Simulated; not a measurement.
**Geometry relaxation of CH2AlO**

The run: geometry relaxation of CH2AlO, multiplicity 2. Method and program: wB97X-V/def2-SVP, UKS.

Figures and captions count atoms from 1; the log counts them from 0 in places.

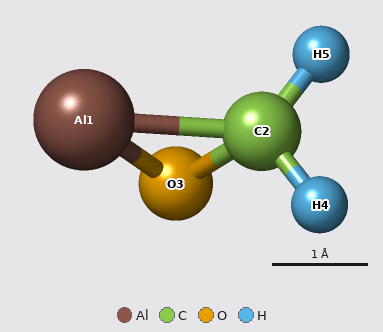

Figure 1. The structure as given in the input (ball-and-stick view, seen at a tilt; atoms are numbered from 1 in the order of the input). Sticks mark near contacts. Bond lengths as drawn: Al–C 1.88 Å, Al–O 1.71 Å, C–H 1.09 Å and C–O 1.49 Å.

### Results in brief

- outcome: converged
- total energy: −356.680486 hartree
- basis functions: 56
- largest force: 0.001 eV/Å
- ⟨S²⟩: 0.753
- SCF solution under orbital rotations: stable
- dipole moment: 0.49 D
- hardware: 1 thread of Arm Neoverse V1, 112 GiB of memory available, shared host
- wall time: 2.4 min
- peak memory: 0.21 GiB

### Input file
```yaml
crystal:
  periodic: [false, false, false]
  atoms:
    - {symbol: Al, position_ang: [0.051300, -0.076700, 0.044200]}
    - {symbol: C, position_ang: [0.678700, -1.280200, 1.349300]}
    - {symbol: O, position_ang: [0.789300, -1.609500, -0.097900]}
    - {symbol: H, position_ang: [0.038500, -1.980500, 1.887700]}
    - {symbol: H, position_ang: [1.653200, -1.197400, 1.832800]}
basis:
  gaussian: {orbitals: def2-SVP}
magnetization: {spin_polarized: true, initial_magnetization: 1}
hamiltonian: {xc: {name: wB97X-V}}
relax: {}
```

Launched with:
```bash
dft run input.yaml --threads 1 --pin off --max-ram 3480MiB --events-out events.jsonl --progress --plain --runs-dir runs
```

### The program's output
```
The last accepted step is kept in runs//last_step.txt (removed where the run ends without a failure and the disk answers)
Functional definition: wB97X-V
  name "wB97X-V"
  parameter omega = 0.3/bohr
  parameter cx = 0.167
  parameter cx1 = 0.603
  parameter cx2 = 1.194
  parameter css0 = 0.556
  parameter css1 = -0.257
  parameter cos0 = 1.219
  parameter cos1 = -1.850
  parameter b = 6.0
  parameter c = 0.01
  exchange = spin_sum(e_x_unif_sr(omega)*poly(b97_u_x, 1 - cx, cx1, cx2)) + cx*exact_x_sr(omega) + exact_x_lr(omega)
  correlation = spin_sum(e_c_pw_same_spin*poly(b97_u_same, css0, css1))
      + integral(e_c_pw_opposite_spin*poly(b97_u_opposite, cos0, cos1)) + vv10(b, c)
579 factors; integrals over basis functions are off by at most 3.2e-4 eV
184 factors; integrals over basis functions are off by at most 7.6e-7 eV
mean field evaluation 1: about -9699.3105 eV, gradient 3.4e1 eV
mean field evaluation 2: about -9693.4331 eV, gradient 5.3e1 eV
mean field evaluation 4: about -9704.6495 eV, gradient 2.3e0 eV
mean field evaluation 8: about -9704.6998 eV, gradient 7.8e-2 eV
mean field evaluation 16: about -9704.7004 eV, gradient 3.6e-4 eV
mean field -9704.70035149 eV, -356.6411598349 hartree, gradient 4.0e-5 eV, S^2 0.766808; 2 other end points of the search recorded, 0 dependent functions left out
the calculation of the forces begins
reference -9704.70035034 eV, -356.6411597930 hartree; 15, 14 occupied and 41, 42 virtual orbitals, 579 factors
relax step   1: F+E_penalty+E_count = -9704.70035149 eV  Δ(F+E_penalty+E_count) = +0.000e0 eV  max|allowed force component| = 1.517e0 eV/Å  Δτ_max = 0.0000 Å  (56 SCF iters, accepted)
these checks for a lower state are left out or cut short: starts, cluster_reference, orbital_swaps, neighbouring_geometries, increment
579 factors; integrals over basis functions are off by at most 3.3e-4 eV
184 factors; integrals over basis functions are off by at most 7.8e-7 eV
mean field evaluation 32: about -9704.8161 eV, gradient 2.4e-5 eV
mean field -9704.81608191 eV, -356.6454128496 hartree, gradient 2.5e-5 eV, S^2 0.773416; 0 other end points of the search recorded, 0 dependent functions left out
[... from here on the field's lines of each further geometry are left out, up to the last ...]
relax step   2: F+E_penalty+E_count = -9704.81608191 eV  Δ(F+E_penalty+E_count) = -1.157e-1 eV  max|allowed force component| = 1.435e0 eV/Å  Δτ_max = 0.0415 Å  (41 SCF iters, accepted)
relax step   3: F+E_penalty+E_count = -9705.17019711 eV  Δ(F+E_penalty+E_count) = -3.541e-1 eV  max|allowed force component| = 4.718e0 eV/Å  Δτ_max = 0.1951 Å  (43 SCF iters, accepted)
relax step   4: F+E_penalty+E_count = -9705.38005936 eV  Δ(F+E_penalty+E_count) = -2.099e-1 eV  max|allowed force component| = 1.704e0 eV/Å  Δτ_max = 0.1269 Å  (40 SCF iters, accepted)
relax step   5: F+E_penalty+E_count = -9705.46400392 eV  Δ(F+E_penalty+E_count) = -8.394e-2 eV  max|allowed force component| = 8.491e-1 eV/Å  Δτ_max = 0.0991 Å  (40 SCF iters, accepted)
relax step   6: F+E_penalty+E_count = -9705.43497272 eV  Δ(F+E_penalty+E_count) = +2.903e-2 eV  max|allowed force component| = 1.377e0 eV/Å  Δτ_max = 0.1423 Å  (41 SCF iters, rejected (line search))
relax step   7: F+E_penalty+E_count = -9705.52054703 eV  Δ(F+E_penalty+E_count) = -5.654e-2 eV  max|allowed force component| = 3.172e-1 eV/Å  Δτ_max = 0.0693 Å  (40 SCF iters, accepted)
relax step   8: F+E_penalty+E_count = -9705.53447366 eV  Δ(F+E_penalty+E_count) = -1.393e-2 eV  max|allowed force component| = 2.511e-1 eV/Å  Δτ_max = 0.0832 Å  (39 SCF iters, accepted)
relax step   9: F+E_penalty+E_count = -9705.56042145 eV  Δ(F+E_penalty+E_count) = -2.595e-2 eV  max|allowed force component| = 3.306e-1 eV/Å  Δτ_max = 0.1476 Å  (39 SCF iters, accepted)
relax step  10: F+E_penalty+E_count = -9705.60132801 eV  Δ(F+E_penalty+E_count) = -4.091e-2 eV  max|allowed force component| = 1.329e0 eV/Å  Δτ_max = 0.1955 Å  (44 SCF iters, accepted)
relax step  11: F+E_penalty+E_count = -9705.61974222 eV  Δ(F+E_penalty+E_count) = -1.841e-2 eV  max|allowed force component| = 1.925e0 eV/Å  Δτ_max = 0.1319 Å  (38 SCF iters, accepted)
relax step  12: F+E_penalty+E_count = -9705.76020634 eV  Δ(F+E_penalty+E_count) = -1.405e-1 eV  max|allowed force component| = 2.071e-1 eV/Å  Δτ_max = 0.2000 Å  (39 SCF iters, accepted)
relax step  13: F+E_penalty+E_count = -9705.77014295 eV  Δ(F+E_penalty+E_count) = -9.937e-3 eV  max|allowed force component| = 5.969e-2 eV/Å  Δτ_max = 0.0721 Å  (35 SCF iters, accepted)
relax step  14: F+E_penalty+E_count = -9705.76999827 eV  Δ(F+E_penalty+E_count) = +1.447e-4 eV  max|allowed force component| = 8.510e-2 eV/Å  Δτ_max = 0.0269 Å  (36 SCF iters, rejected (line search))
relax step  15: F+E_penalty+E_count = -9705.77046089 eV  Δ(F+E_penalty+E_count) = -3.179e-4 eV  max|allowed force component| = 1.381e-2 eV/Å  Δτ_max = 0.0121 Å  (37 SCF iters, accepted)
relax step  16: F+E_penalty+E_count = -9705.77045981 eV  Δ(F+E_penalty+E_count) = +1.080e-6 eV  max|allowed force component| = 2.041e-2 eV/Å  Δτ_max = 0.0056 Å  (31 SCF iters, rejected (line search))
the calculation of the forces begins
reference -9705.77047620 eV, -356.6804861928 hartree; 15, 14 occupied and 41, 42 virtual orbitals, 579 factors
relax step  17: F+E_penalty+E_count = -9705.77047769 eV  Δ(F+E_penalty+E_count) = -1.681e-5 eV  max|allowed force component| = 9.632e-4 eV/Å  Δτ_max = 0.0027 Å  (30 SCF iters, accepted)
```

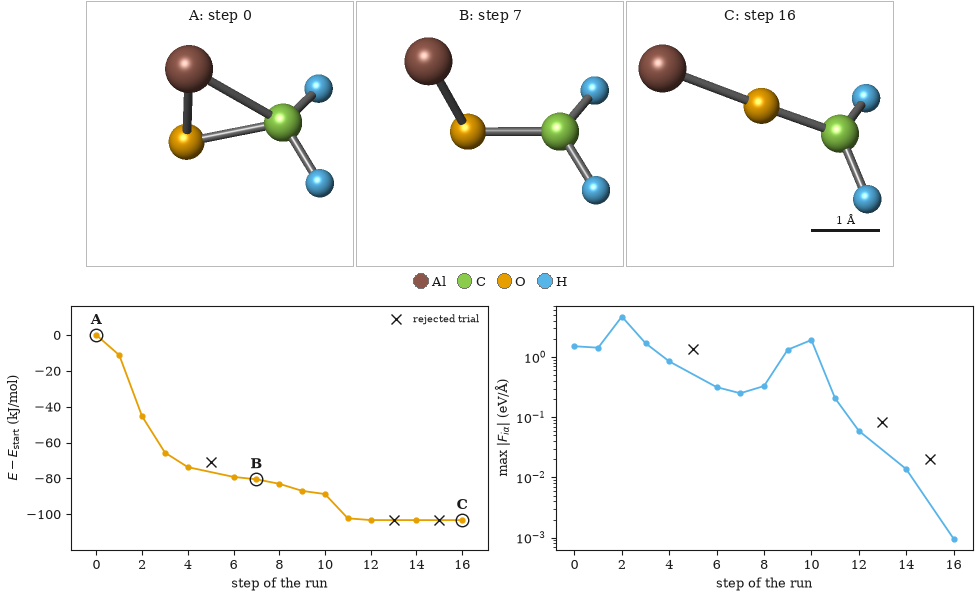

Figure 2. Frames of the relaxation (ball-and-stick view, seen at a tilt) above the curves, on which the letters mark them (the first geometry is step 0 here and step 1 in the log).

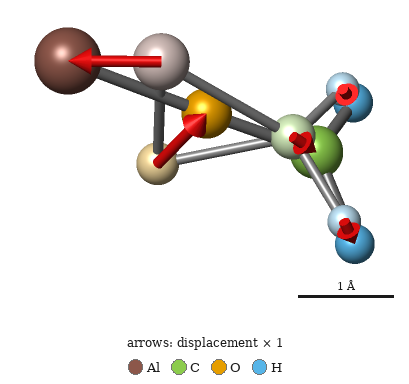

Figure 3. Start (faint) and end (solid) with the displacements as red arrows, at true length (ball-and-stick view, seen at a tilt). The two geometries are laid on each other by the best rigid fit. The largest moves after the best rigid fit, 0.98 Å, are those of Al1 and O3. By element the largest moves are Al 0.98 Å, O 0.98 Å, C 0.36 Å, H 0.33 Å. Among the contacts that change: Al1–C2 1.883 → 3.047 Å, C2–O3 1.488 → 1.334 Å, Al1–O3 1.707 → 1.713 Å, C2–H4 1.091 → 1.095 Å. Bonds break: Al1–C2 (1.88 → 3.05 Å). Among the angles that change: Al1–O3–C2 71.8° → 178.4°, H4–C2–H5 110.7° → 121.9°, O3–C2–H4 112.4° → 118.3°. The energy falls by 103.3 kJ/mol in 16 geometry steps. Largest force component: 1.5 eV/Å at the start, 0.00096 eV/Å at the end. The line search rejected the trial steps at points 5, 13, 15 (counted from 0) and went back. (Atoms are counted from 1 in the order of the input.)

```
579 factors; integrals over basis functions are off by at most 3.7e-4 eV
184 factors; integrals over basis functions are off by at most 1.2e-6 eV
mean field -9705.77047769 eV, -356.6804862477 hartree, gradient 1.7e-5 eV, S^2 0.753436; 1 other end points of the search recorded, 0 dependent functions left out
the calculation of the forces begins
reference -9705.77047620 eV, -356.6804861928 hartree; 15, 14 occupied and 41, 42 virtual orbitals, 579 factors
Total energy: -9705.77047620 eV, -356.6804861928 hartree
Atom 0 at    -0.036228     0.037935    -0.893901 Å, force     0.000055    -0.000129     0.000020 eV/Å
Atom 1 at     0.812783    -1.541116     1.569783 Å, force     0.000179    -0.000315     0.000963 eV/Å
Atom 2 at     0.447974    -0.864899     0.479360 Å, force    -0.000065     0.000157    -0.000122 eV/Å
Atom 3 at     0.132023    -2.305627     1.959634 Å, force     0.000297     0.000329    -0.000444 eV/Å
Atom 4 at     1.854449    -1.470594     1.901224 Å, force    -0.000466    -0.000042    -0.000417 eV/Å
Dipole moment:     0.037976    -0.074106     0.060255 e Å
```

### Trajectory as extended XYZ (Å, eV, eV/Å), 17 frames, from step=1 to step=17
```
5
Properties=species:S:1:pos:R:3:forces:R:3 step=1 energy=-9704.70035
Al    0.0513   -0.0767    0.0442   -0.7640   1.5042  -1.0208
C     0.6787   -1.2802    1.3493    0.7254  -1.5170  -0.3722
O     0.7893   -1.6095   -0.0979    0.0993  -0.1427   0.8952
H     0.0385   -1.9805    1.8877   -0.3595  -0.0820   0.2603
H     1.6532   -1.1974    1.8328    0.2988   0.2375   0.2376
5
Properties=species:S:1:pos:R:3:forces:R:3 step=2 energy=-9704.81608
Al    0.0433   -0.0611    0.0321   -0.7263   1.4352  -0.8978
C     0.6959   -1.3163    1.3383    0.6779  -1.4304  -0.4857
O     0.7865   -1.6039   -0.1015    0.1333  -0.1784   1.3839
H     0.0219   -1.9795    1.9015   -0.1173   0.0506   0.0023
H     1.6635   -1.1835    1.8457    0.0324   0.1230  -0.0027
5
Properties=species:S:1:pos:R:3:forces:R:3 step=3 energy=-9705.17020
Al   -0.0021    0.0272   -0.0387   -0.5804   1.1502  -0.6688
C     0.7734   -1.4807    1.2673    0.2856  -0.2718   4.7176
O     0.7772   -1.5790   -0.0210    0.2922  -0.7270  -1.8102
H    -0.0444   -1.9804    1.9339    1.1926   0.5021  -1.1602
H     1.7069   -1.1314    1.8746   -1.1900  -0.6536  -1.0784
5
Properties=species:S:1:pos:R:3:forces:R:3 step=4 energy=-9705.38006
Al   -0.0349    0.0874   -0.1455    0.1459  -0.3182  -0.2464
C     0.7665   -1.4617    1.3358    0.2427  -0.4995   0.1141
O     0.7678   -1.5606   -0.0366   -0.2577   0.6523   1.7036
H    -0.0007   -2.0199    1.9602    0.5897   0.4005  -0.8081
H     1.7124   -1.1895    1.9021   -0.7207  -0.2352  -0.7632
5
Properties=species:S:1:pos:R:3:forces:R:3 step=5 energy=-9705.46400
Al   -0.0504    0.1126   -0.2401    0.1711  -0.3548  -0.0285
C     0.7779   -1.4833    1.3666    0.0817  -0.1392   0.4678
O     0.7410   -1.5023    0.0065   -0.1511   0.3717   0.8491
H     0.0132   -2.0516    1.9706    0.5042   0.3303  -0.6632
H     1.7293   -1.2198    1.9124   -0.6059  -0.2080  -0.6253
5
Properties=species:S:1:pos:R:3:forces:R:3 step=6 energy=-9705.43497 accepted=F
Al   -0.0441    0.0914   -0.3647   -0.3286   0.6523  -0.3678
C     0.7272   -1.3736    1.4416    0.6871  -1.3769   0.5179
O     0.7023   -1.4166    0.0931    0.0859  -0.1810  -0.0380
H     0.0821   -2.1255    1.9512   -0.1198   0.5022  -0.0595
H     1.7436   -1.3199    1.8948   -0.3245   0.4035  -0.0526
5
Properties=species:S:1:pos:R:3:forces:R:3 step=7 energy=-9705.52055
Al   -0.0511    0.1099   -0.3013   -0.0063   0.0083  -0.0661
C     0.7765   -1.4780    1.4019    0.0429  -0.0662   0.3172
O     0.7196   -1.4549    0.0525   -0.0076   0.0253   0.1369
H     0.0274   -2.0754    1.9605    0.2085   0.1244  -0.2016
H     1.7386   -1.2459    1.9025   -0.2375  -0.0917  -0.1865
5
Properties=species:S:1:pos:R:3:forces:R:3 step=8 energy=-9705.53447
Al   -0.0589    0.1203   -0.3835   -0.0851   0.1672  -0.1177
C     0.7779   -1.4786    1.4354    0.0116  -0.0229   0.0075
O     0.6931   -1.3982    0.0836    0.0710  -0.1289   0.2511
H     0.0486   -2.1063    1.9692    0.0236   0.0031  -0.0711
H     1.7503   -1.2814    1.9114   -0.0211  -0.0186  -0.0697
5
Properties=species:S:1:pos:R:3:forces:R:3 step=9 energy=-9705.56042
Al   -0.0766    0.1468   -0.5277    0.1226  -0.2520   0.0119
C     0.7785   -1.4758    1.4929    0.0143  -0.0529  -0.3273
O     0.6528   -1.3108    0.1459   -0.1510   0.3306   0.2718
H     0.0782   -2.1643    1.9813   -0.0429  -0.0370   0.0235
H     1.7781   -1.3403    1.9237    0.0570   0.0113   0.0201
5
Properties=species:S:1:pos:R:3:forces:R:3 step=10 energy=-9705.60133
Al   -0.0913    0.1636   -0.7218    0.3607  -0.7175   0.3797
C     0.7881   -1.4906    1.5638   -0.1468   0.2100  -1.3287
O     0.5857   -1.1661    0.2345   -0.2177   0.5167   0.9691
H     0.1160   -2.2368    1.9986   -0.1173  -0.0624  -0.0061
H     1.8126   -1.4144    1.9411    0.1212   0.0532  -0.0140
5
Properties=species:S:1:pos:R:3:forces:R:3 step=11 energy=-9705.61974
Al   -0.0877    0.1496   -0.8158    0.2412  -0.4753   0.3186
C     0.8041   -1.5226    1.5784   -0.3048   0.5093  -1.7018
O     0.5338   -1.0555    0.2842    0.2047  -0.2879   1.9252
H     0.1230   -2.2736    2.0137    0.0608   0.1907  -0.2756
H     1.8379   -1.4422    1.9555   -0.2019   0.0632  -0.2664
5
Properties=species:S:1:pos:R:3:forces:R:3 step=12 energy=-9705.76021
Al   -0.0566    0.0815   -0.8748    0.1068  -0.2071   0.1903
C     0.8206   -1.5589    1.5471    0.0293  -0.0566   0.0538
O     0.4751   -0.9249    0.4238   -0.0818   0.1665  -0.0358
H     0.1299   -2.2860    1.9890   -0.0663   0.0296  -0.1028
H     1.8420   -1.4560    1.9309    0.0120   0.0676  -0.1055
5
Properties=species:S:1:pos:R:3:forces:R:3 step=13 energy=-9705.77014
Al   -0.0393    0.0446   -0.8889   -0.0055   0.0093  -0.0284
C     0.8150   -1.5461    1.5625    0.0199  -0.0369   0.0597
O     0.4522   -0.8744    0.4699   -0.0044   0.0096   0.0080
H     0.1316   -2.3011    1.9655   -0.0224   0.0006  -0.0190
H     1.8514   -1.4673    1.9071    0.0123   0.0174  -0.0202
5
Properties=species:S:1:pos:R:3:forces:R:3 step=14 energy=-9705.77000 accepted=F
Al   -0.0353    0.0359   -0.8953    0.0016  -0.0031   0.0017
C     0.8069   -1.5282    1.5808    0.0299  -0.0604   0.0208
O     0.4482   -0.8653    0.4795   -0.0019   0.0048   0.0115
H     0.1336   -2.3113    1.9547    0.0555   0.0635  -0.0194
H     1.8576   -1.4755    1.8963   -0.0851  -0.0047  -0.0146
5
Properties=species:S:1:pos:R:3:forces:R:3 step=15 energy=-9705.77046
Al   -0.0368    0.0392   -0.8934    0.0042  -0.0079   0.0100
C     0.8137   -1.5431    1.5681    0.0034  -0.0063   0.0103
O     0.4487   -0.8664    0.4783   -0.0058   0.0110  -0.0138
H     0.1310   -2.3048    1.9608    0.0095   0.0067  -0.0036
H     1.8545   -1.4692    1.9023   -0.0113  -0.0034  -0.0029
5
Properties=species:S:1:pos:R:3:forces:R:3 step=16 energy=-9705.77046 accepted=F
Al   -0.0361    0.0375   -0.8943    0.0016  -0.0029   0.0042
C     0.8119   -1.5392    1.5717   -0.0066   0.0125  -0.0181
O     0.4479   -0.8648    0.4796   -0.0004   0.0009   0.0007
H     0.1332   -2.3061    1.9587   -0.0150  -0.0138   0.0072
H     1.8541   -1.4718    1.9004    0.0204   0.0034   0.0060
5
Properties=species:S:1:pos:R:3:forces:R:3 step=17 energy=-9705.77048
Al   -0.0362    0.0379   -0.8939    0.0001  -0.0001   0.0000
C     0.8128   -1.5411    1.5698    0.0002  -0.0003   0.0010
O     0.4480   -0.8649    0.4794   -0.0001   0.0002  -0.0001
H     0.1320   -2.3056    1.9596    0.0003   0.0003  -0.0004
H     1.8544   -1.4706    1.9012   -0.0005   0.0000  -0.0004
```
